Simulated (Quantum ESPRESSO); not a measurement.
# Tuning the work function of Al(100), part 5 of 8

Wanted: work-function changes of Al(100) along a row of adsorbates.

Quantum ESPRESSO 7.5; plane-wave DFT, PBE, GBRV ultrasoft pseudopotentials.

So far. Step 6 (Self-consistent run, H overlayer): Inside the slab this potential holds the local part of the pseudopotentials, which can be repulsive at the nuclei; only its value in the vacuum has a meaning of its own. Step 7 (Projections on atomic orbitals, H overlayer): The atomic orbitals miss 1.5 % of the occupied states; for empty states the projections can miss much more.

### Step 8. Relaxing the ions, O overlayer

System of this step: Al(100), 5 layers, one monolayer of O on hollow sites. The cell holds 6 atoms: 5 Al and 1 O. Cell: a = 2.864 Å, b = 2.864 Å, c = 27.100 Å, α = 90.0°, β = 90.0°, γ = 90.0°. It derives from Al. Vacuum lies along c.

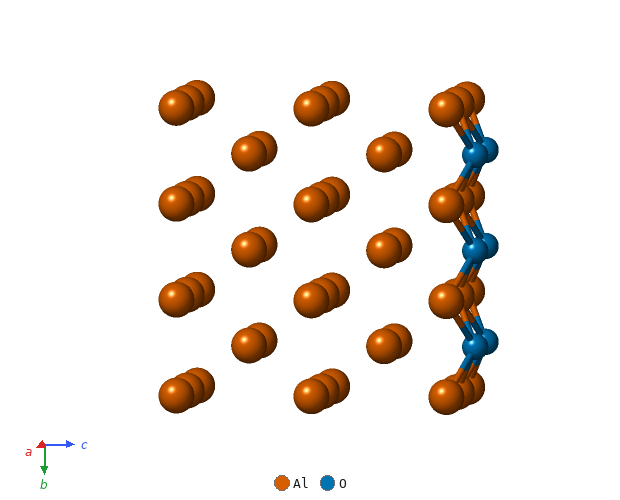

The cell of this step (aluminium orange, oxygen blue). 2×3×1 cells are drawn. Some periodic images of atoms are drawn too.

O.relax.in

```
&control
  prefix = 'O.relax'
  outdir = './out'
  pseudo_dir = './pseudo'
  nstep = 40
  forc_conv_thr = 0.001
  calculation = 'relax'
/
&system
  ibrav = 0
  nat = 6
  ntyp = 2
  ecutwfc = 40
  ecutrho = 200
  occupations = 'smearing'
  smearing = 'mv'
  degauss = 0.02
/
&electrons
  conv_thr = 1e-07
  mixing_beta = 0.4
  electron_maxstep = 120
  mixing_mode = 'local-TF'
/
&ions
/
ATOMIC_SPECIES
  Al  26.9815  al_pbe_v1.uspp.F.UPF
  O   15.9990  o_pbe_v1.2.uspp.F.UPF
CELL_PARAMETERS angstrom
  2.86378246380552 0.00000000000000 0.00000000000000
  0.00000000000000 2.86378246380552 0.00000000000000
  0.00000000000000 0.00000000000000 27.10000000000000
ATOMIC_POSITIONS crystal
  Al  0.000000000000 0.000000000000 0.306273062731 0 0 0
  Al  0.500000000000 0.500000000000 0.380996309963 0 0 0
  Al  0.000000000000 0.000000000000 0.455719557196 0 0 0
  Al  0.500000000000 0.500000000000 0.530442804428
  Al  0.000000000000 0.000000000000 0.605166051661
  O   0.500000000000 0.500000000000 0.631258552811
K_POINTS automatic
  8 8 1 0 0 0
```

On the command line:

```
> OMP_NUM_THREADS=1 mpirun -n 2 pw.x -nk 2 -in O.relax.in > O.relax.out
```

Output:

```text
[banner, memory and clock lines left out]
Program PWSCF v.7.5 starts
[...]
Message from routine setup:
[...]
number of electrons       =        21.00
     number of Kohn-Sham states=           15
     kinetic-energy cutoff     =      40.0000  Ry
     charge density cutoff     =     200.0000  Ry
[...]
number of k points=    15  Marzari-Vanderbilt smearing, width (Ry)=  0.0200
[...]
Dense  grid:    71623 G-vectors     FFT dimensions: (  25,  25, 240)
[...]
negative rho (up, down):  2.390E-04 0.000E+00
     Starting wfcs are   24 randomized atomic wfcs
[...]
negative rho (up, down):  1.024E-06 0.000E+00
[...]
estimated scf accuracy    <       0.76056919 Ry
[...]
negative rho (up, down):  5.284E-08 0.000E+00
[...]
estimated scf accuracy    <       0.22530221 Ry
[...]
estimated scf accuracy    <       0.05938586 Ry
[...]
negative rho (up, down):  5.086E-05 0.000E+00
[...]
estimated scf accuracy    <       0.01929228 Ry
[...]
negative rho (up, down):  3.747E-05 0.000E+00
[...]
estimated scf accuracy    <       0.00867106 Ry
[...]
negative rho (up, down):  1.486E-05 0.000E+00
[...]
estimated scf accuracy    <       0.00780130 Ry
[...]
negative rho (up, down):  1.826E-05 0.000E+00
[...]
estimated scf accuracy    <       0.00236902 Ry
[...]
negative rho (up, down):  1.456E-03 0.000E+00
[...]
estimated scf accuracy    <       0.00197541 Ry
[...]
negative rho (up, down):  4.821E-03 0.000E+00
[...]
estimated scf accuracy    <       0.00093051 Ry
[...]
negative rho (up, down):  2.553E-03 0.000E+00
[...]
estimated scf accuracy    <       0.00097304 Ry
[...]
negative rho (up, down):  4.446E-03 0.000E+00
[...]
estimated scf accuracy    <       0.00047359 Ry
[...]
negative rho (up, down):  3.382E-03 0.000E+00
[...]
estimated scf accuracy    <       0.00020761 Ry
[...]
negative rho (up, down):  1.933E-03 0.000E+00
[...]
estimated scf accuracy    <       0.00005300 Ry
[...]
negative rho (up, down):  2.889E-04 0.000E+00
[...]
estimated scf accuracy    <       0.00003307 Ry
[...]
negative rho (up, down):  3.302E-04 0.000E+00
[...]
estimated scf accuracy    <       0.00000171 Ry
[...]
negative rho (up, down):  3.498E-04 0.000E+00
[...]
estimated scf accuracy    <       0.00000167 Ry
[...]
negative rho (up, down):  3.582E-04 0.000E+00
[...]
estimated scf accuracy    <       0.00000050 Ry
[...]
negative rho (up, down):  3.416E-04 0.000E+00
[...]
estimated scf accuracy    <       0.00000011 Ry
[...]
negative rho (up, down):  3.228E-04 0.000E+00
[...]
the Fermi energy is     0.5681 ev
!    total energy              =     -65.87084917 Ry
     estimated scf accuracy    <       0.00000003 Ry
     smearing contrib. (-TS)   =      -0.00079113 Ry
     internal energy E=F+TS    =     -65.87005804 Ry
[...]
one-electron contribution =    -567.69100305 Ry
     hartree contribution      =     289.78602118 Ry
     xc contribution           =     -28.59727779 Ry
     ewald contribution        =     240.63220162 Ry
     convergence has been achieved in  19 iterations
     negative rho (up, down):  3.228E-04 0.000E+00
[...]
Total force =     0.065133     Total SCF correction =     0.000122
[...]
negative rho (up, down):  3.070E-04 0.000E+00
[...]
negative rho (up, down):  2.630E-04 0.000E+00
[...]
estimated scf accuracy    <       0.00405377 Ry
[...]
negative rho (up, down):  2.157E-04 0.000E+00
[...]
estimated scf accuracy    <       0.00254580 Ry
[...]
negative rho (up, down):  1.568E-04 0.000E+00
[...]
estimated scf accuracy    <       0.00030062 Ry
[...]
negative rho (up, down):  1.340E-04 0.000E+00
[...]
estimated scf accuracy    <       0.00003547 Ry
[...]
negative rho (up, down):  1.125E-04 0.000E+00
[...]
estimated scf accuracy    <       0.00001243 Ry
[...]
negative rho (up, down):  1.140E-04 0.000E+00
[...]
estimated scf accuracy    <       0.00000463 Ry
[...]
negative rho (up, down):  1.566E-04 0.000E+00
[...]
estimated scf accuracy    <       0.00000235 Ry
[...]
negative rho (up, down):  2.300E-04 0.000E+00
[...]
estimated scf accuracy    <       0.00000158 Ry
[...]
negative rho (up, down):  2.739E-04 0.000E+00
[...]
estimated scf accuracy    <       0.00000032 Ry
[...]
negative rho (up, down):  3.254E-04 0.000E+00
[...]
estimated scf accuracy    <       0.00000014 Ry
[...]
negative rho (up, down):  3.223E-04 0.000E+00
[...]
the Fermi energy is     0.6930 ev
!    total energy              =     -65.87433224 Ry
     estimated scf accuracy    <       0.00000003 Ry
     smearing contrib. (-TS)   =      -0.00081844 Ry
     internal energy E=F+TS    =     -65.87351380 Ry
[...]
one-electron contribution =    -568.50504826 Ry
     hartree contribution      =     290.21636632 Ry
     xc contribution           =     -28.60556769 Ry
     ewald contribution        =     241.02073583 Ry
     convergence has been achieved in  11 iterations
     negative rho (up, down):  3.223E-04 0.000E+00
[...]
Total force =     0.042273     Total SCF correction =     0.000071
[...]
negative rho (up, down):  3.136E-04 0.000E+00
[...]
negative rho (up, down):  2.626E-04 0.000E+00
[...]
estimated scf accuracy    <       0.00367804 Ry
[...]
negative rho (up, down):  2.099E-04 0.000E+00
[...]
estimated scf accuracy    <       0.00228235 Ry
[...]
negative rho (up, down):  1.556E-04 0.000E+00
[...]
estimated scf accuracy    <       0.00024247 Ry
[...]
negative rho (up, down):  1.317E-04 0.000E+00
[...]
estimated scf accuracy    <       0.00003312 Ry
[...]
negative rho (up, down):  1.154E-04 0.000E+00
[...]
estimated scf accuracy    <       0.00001030 Ry
[...]
negative rho (up, down):  1.261E-04 0.000E+00
[...]
estimated scf accuracy    <       0.00000342 Ry
[...]
negative rho (up, down):  1.764E-04 0.000E+00
[...]
estimated scf accuracy    <       0.00000211 Ry
[...]
negative rho (up, down):  2.691E-04 0.000E+00
[...]
estimated scf accuracy    <       0.00000084 Ry
[...]
negative rho (up, down):  2.803E-04 0.000E+00
[...]
estimated scf accuracy    <       0.00000021 Ry
[...]
negative rho (up, down):  3.170E-04 0.000E+00
[...]
estimated scf accuracy    <       0.00000009 Ry
[...]
negative rho (up, down):  3.178E-04 0.000E+00
[...]
the Fermi energy is     0.8109 ev
[...]
estimated scf accuracy    <          2.7E-09 Ry
[...]
negative rho (up, down):  3.012E-04 0.000E+00
[...]
the Fermi energy is     0.9065 ev
!    total energy              =     -65.87819102 Ry
     estimated scf accuracy    <          2.7E-10 Ry
     smearing contrib. (-TS)   =      -0.00061528 Ry
     internal energy E=F+TS    =     -65.87757573 Ry
[...]
one-electron contribution =    -564.14160269 Ry
     hartree contribution      =     288.07328087 Ry
     xc contribution           =     -28.60370622 Ry
     ewald contribution        =     238.79445231 Ry
     convergence has been achieved in  12 iterations
     negative rho (up, down):  3.012E-04 0.000E+00
[...]
Total force =     0.008141     Total SCF correction =     0.000037
[...]
negative rho (up, down):  2.867E-04 0.000E+00
[...]
negative rho (up, down):  2.933E-04 0.000E+00
[...]
estimated scf accuracy    <       0.00035534 Ry
[...]
negative rho (up, down):  4.155E-04 0.000E+00
[...]
estimated scf accuracy    <       0.00022987 Ry
[...]
negative rho (up, down):  3.780E-04 0.000E+00
[...]
estimated scf accuracy    <       0.00005680 Ry
[...]
negative rho (up, down):  4.129E-04 0.000E+00
[...]
estimated scf accuracy    <       0.00002140 Ry
[...]
negative rho (up, down):  4.065E-04 0.000E+00
[...]
estimated scf accuracy    <       0.00000343 Ry
[...]
negative rho (up, down):  3.856E-04 0.000E+00
[...]
estimated scf accuracy    <       0.00000063 Ry
[...]
negative rho (up, down):  3.551E-04 0.000E+00
[...]
estimated scf accuracy    <       0.00000019 Ry
[...]
negative rho (up, down):  3.231E-04 0.000E+00
[...]
estimated scf accuracy    <       0.00000006 Ry
[...]
negative rho (up, down):  3.111E-04 0.000E+00
[...]
estimated scf accuracy    <       0.00000004 Ry
[...]
negative rho (up, down):  2.998E-04 0.000E+00
[...]
estimated scf accuracy    <       0.00000002 Ry
[...]
negative rho (up, down):  2.990E-04 0.000E+00
[...]
estimated scf accuracy    <          9.7E-09 Ry
[...]
negative rho (up, down):  2.977E-04 0.000E+00
[...]
the Fermi energy is     0.8810 ev
!    total energy              =     -65.87842014 Ry
     estimated scf accuracy    <          2.5E-09 Ry
     smearing contrib. (-TS)   =      -0.00050313 Ry
     internal energy E=F+TS    =     -65.87791701 Ry
[...]
one-electron contribution =    -561.10029036 Ry
     hartree contribution      =     286.54874115 Ry
     xc contribution           =     -28.59529700 Ry
     ewald contribution        =     237.26892919 Ry
     convergence has been achieved in  12 iterations
     negative rho (up, down):  2.977E-04 0.000E+00
[...]
Total force =     0.008949     Total SCF correction =     0.000115
[...]
negative rho (up, down):  2.899E-04 0.000E+00
[...]
negative rho (up, down):  2.921E-04 0.000E+00
[...]
estimated scf accuracy    <       0.00011936 Ry
[...]
negative rho (up, down):  3.169E-04 0.000E+00
[...]
estimated scf accuracy    <       0.00008032 Ry
[...]
negative rho (up, down):  3.229E-04 0.000E+00
[...]
estimated scf accuracy    <       0.00002729 Ry
[...]
negative rho (up, down):  3.433E-04 0.000E+00
[...]
estimated scf accuracy    <       0.00001053 Ry
[...]
negative rho (up, down):  3.484E-04 0.000E+00
[...]
estimated scf accuracy    <       0.00000144 Ry
[...]
negative rho (up, down):  3.417E-04 0.000E+00
[...]
estimated scf accuracy    <       0.00000013 Ry
[...]
negative rho (up, down):  3.249E-04 0.000E+00
[...]
estimated scf accuracy    <       0.00000006 Ry
[...]
negative rho (up, down):  3.136E-04 0.000E+00
[...]
estimated scf accuracy    <       0.00000002 Ry
[...]
negative rho (up, down):  3.017E-04 0.000E+00
[...]
estimated scf accuracy    <       0.00000002 Ry
[...]
negative rho (up, down):  2.997E-04 0.000E+00
[...]
estimated scf accuracy    <          5.7E-09 Ry
[...]
negative rho (up, down):  2.969E-04 0.000E+00
[...]
the Fermi energy is     0.8660 ev
!    total energy              =     -65.87854615 Ry
     estimated scf accuracy    <          7.9E-10 Ry
     smearing contrib. (-TS)   =      -0.00041775 Ry
     internal energy E=F+TS    =     -65.87812840 Ry
[...]
one-electron contribution =    -559.21310356 Ry
     hartree contribution      =     285.60335710 Ry
     xc contribution           =     -28.58991631 Ry
     ewald contribution        =     236.32153437 Ry
     convergence has been achieved in  11 iterations
     negative rho (up, down):  2.969E-04 0.000E+00
[...]
Total force =     0.009852     Total SCF correction =     0.000049
[...]
negative rho (up, down):  2.891E-04 0.000E+00
[...]
negative rho (up, down):  2.886E-04 0.000E+00
[...]
estimated scf accuracy    <       0.00016112 Ry
[...]
negative rho (up, down):  3.050E-04 0.000E+00
[...]
estimated scf accuracy    <       0.00009116 Ry
[...]
negative rho (up, down):  3.140E-04 0.000E+00
[...]
estimated scf accuracy    <       0.00002982 Ry
[...]
negative rho (up, down):  3.282E-04 0.000E+00
[...]
estimated scf accuracy    <       0.00000929 Ry
[...]
negative rho (up, down):  3.420E-04 0.000E+00
[...]
estimated scf accuracy    <       0.00000198 Ry
[...]
negative rho (up, down):  3.338E-04 0.000E+00
[...]
estimated scf accuracy    <       0.00000021 Ry
[...]
negative rho (up, down):  3.216E-04 0.000E+00
[...]
estimated scf accuracy    <       0.00000007 Ry
[...]
negative rho (up, down):  3.143E-04 0.000E+00
[...]
estimated scf accuracy    <       0.00000002 Ry
[...]
negative rho (up, down):  3.019E-04 0.000E+00
[...]
estimated scf accuracy    <       0.00000001 Ry
[...]
negative rho (up, down):  2.984E-04 0.000E+00
[...]
estimated scf accuracy    <          5.5E-09 Ry
[...]
negative rho (up, down):  2.962E-04 0.000E+00
[...]
the Fermi energy is     0.8529 ev
!    total energy              =     -65.87872258 Ry
     estimated scf accuracy    <          7.2E-10 Ry
     smearing contrib. (-TS)   =      -0.00030775 Ry
     internal energy E=F+TS    =     -65.87841482 Ry
[...]
one-electron contribution =    -557.13907360 Ry
     hartree contribution      =     284.56543866 Ry
     xc contribution           =     -28.58395405 Ry
     ewald contribution        =     235.27917417 Ry
     convergence has been achieved in  11 iterations
     negative rho (up, down):  2.962E-04 0.000E+00
[...]
Total force =     0.010337     Total SCF correction =     0.000051
[...]
negative rho (up, down):  2.874E-04 0.000E+00
[...]
negative rho (up, down):  2.831E-04 0.000E+00
[...]
estimated scf accuracy    <       0.00050076 Ry
[...]
negative rho (up, down):  3.048E-04 0.000E+00
[...]
estimated scf accuracy    <       0.00020831 Ry
[...]
negative rho (up, down):  3.129E-04 0.000E+00
[...]
estimated scf accuracy    <       0.00004581 Ry
[...]
negative rho (up, down):  3.123E-04 0.000E+00
[...]
estimated scf accuracy    <       0.00000625 Ry
[...]
negative rho (up, down):  3.231E-04 0.000E+00
[...]
estimated scf accuracy    <       0.00000349 Ry
[...]
negative rho (up, down):  3.261E-04 0.000E+00
[...]
estimated scf accuracy    <       0.00000079 Ry
[...]
negative rho (up, down):  3.215E-04 0.000E+00
[...]
estimated scf accuracy    <       0.00000024 Ry
[...]
negative rho (up, down):  3.175E-04 0.000E+00
[...]
estimated scf accuracy    <       0.00000003 Ry
[...]
negative rho (up, down):  3.097E-04 0.000E+00
[...]
estimated scf accuracy    <       0.00000002 Ry
[...]
negative rho (up, down):  3.002E-04 0.000E+00
[...]
estimated scf accuracy    <          4.3E-09 Ry
[...]
negative rho (up, down):  2.969E-04 0.000E+00
[...]
estimated scf accuracy    <          3.3E-09 Ry
[...]
negative rho (up, down):  2.954E-04 0.000E+00
[...]
```

Run time: 4 min. Hardware: 2 MPI ranks of Intel Xeon Platinum 8375C at 2.90GHz (Ice Lake), shared host; peak memory 0.37 GiB.

The steps of the relaxation:

| step | energy less that of the first step (eV) | largest force (eV/Å) |
| --- | --- | --- |
| 1 | 0.0000 | 1.3979 |
| 2 | -0.0474 | 0.9434 |
| 3 | -0.0768 | 0.5056 |
| 4 | -0.0881 | 0.2414 |
| 5 | -0.0901 | 0.2672 |
| 6 | -0.0927 | 0.2632 |
| 7 | -0.0962 | 0.2285 |
| 8 | -0.0999 | 0.1609 |
| 9 | -0.1030 | 0.2198 |
| 10 | -0.1047 | 0.2448 |
| 11 | -0.1071 | 0.2449 |
| 12 | -0.1111 | 0.2110 |
| 13 | -0.1160 | 0.1304 |
| 14 | -0.1175 | 0.0783 |
| 15 | -0.1179 | 0.0157 |

The atoms that moved most (Å):

| atom | dx | dy | dz | length |
| --- | --- | --- | --- | --- |
| Al5 | 0.000 | 0.000 | 0.281 | 0.281 |
| O6 | 0.000 | 0.000 | 0.156 | 0.156 |
| Al4 | 0.000 | 0.000 | 0.034 | 0.034 |

The relaxation lowers the energy by 20 meV an atom. On the free atoms the largest force ends at 0.016 eV/Å.

Read from the output:

```
free energy  : -896.3365 eV
Fermi energy : 0.8672 eV
```

(Part 5 of 8 ends here.)

[Logs are printed without paths, hosts, clocks, repeated set-up lines and the standing remarks that a program may print on its own settings, such as how far it seeks lower states.]

[Hosts, paths, dates, database ids (printed as entryN), source tags and the programs' standing remarks are cut or masked in the printed files.]

[Maps of the electrostatic potential energy from the unnamed code leave out the sawtooth potential of an applied field or a dipole correction, so their vacuum need not be flat; planar profiles and work functions include it.]
